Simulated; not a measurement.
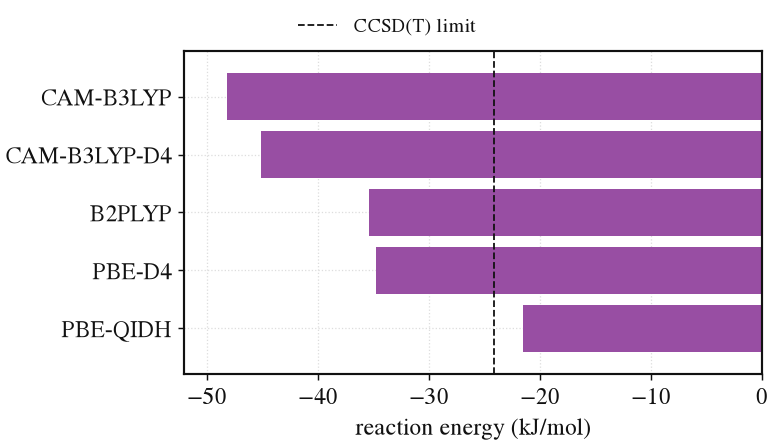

Electronic reaction energy of HfIF₃ ([F][Hf]([F])([F])[I]) + HF (F) → HfF₄ ([F][Hf]([F])([F])[F]) + HI (I) (SMILES in brackets) at several levels (functionals in def2-TZVPP unless a basis is named), isolated molecules at PBE0-D4 triple-zeta geometries, minima by their frequencies, no zero-point or thermal terms. The line is frozen-core CCSD(T) at the basis limit (MP2 extrapolated from triple and quadruple zeta, plus CCSD(T) less MP2 in a smaller set). B2PLYP and PBE-QIDH hold a correlation term that converges slowly with the basis, so part of the distance to the limit is basis error. No dispersion term is added to CAM-B3LYP, B2PLYP and PBE-QIDH. Core potentials past Kr.

### What range do the values span, the line included?

From −48.1 kJ/mol (CAM-B3LYP) to −21.5 kJ/mol (PBE-QIDH).

### Give the values.

| level | kJ/mol | less CCSD(T) limit |
| --- | --- | --- |
| CAM-B3LYP | −48.1 | −24.0 |
| CAM-B3LYP-D4 | −45.1 | −21.0 |
| B2PLYP | −35.4 | −11.3 |
| PBE-D4 | −34.7 | −10.6 |
| PBE-QIDH | −21.5 | 2.6 |
| CCSD(T) limit | −24.1 | 0.0 |

Known limits of this run: outer-core shells are correlated without core-valence functions, which makes the correlated values less sure; spin-orbit coupling is left out, and with I and Hf it can shift these values.
